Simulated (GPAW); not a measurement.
# Eigenchannels: CN in line between two Rh chains

The transmission of CN in line between two Rh chains is taken apart here into eigenchannels, independent ways through the junction (PBE in GPAW, DZP basis). They are numbered by size at each energy, so that one number can stand for different waves at different energies. Both spins are treated alike.

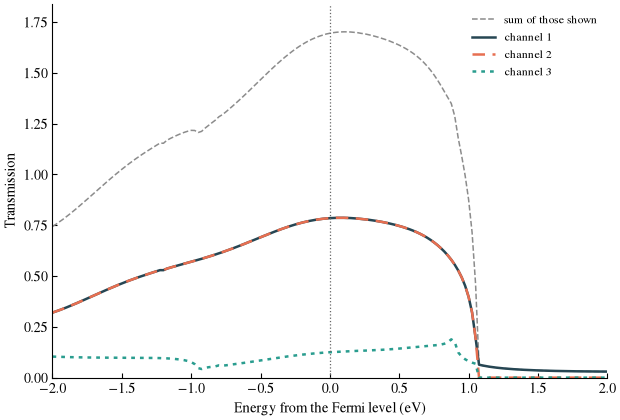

At the Fermi level channel 1, channel 2 and channel 3 pass 0.79, 0.79 and 0.13 of an electron wave for each spin. In this window channel 2 passes more than a tenth only up to 1.05 eV. The leads are straight, evenly spaced chains, which a free chain of such atoms needn't be.

Unless a measurement is named, the values are calculated.

Measured cost: 8.5 min on 1 thread of Arm Neoverse V1, shared host (GPAW, transmission, PBE, LCAO, Rh16CN, 18 atoms, k-mesh 1×1×2, basis dzp, transverse mesh 1×1).
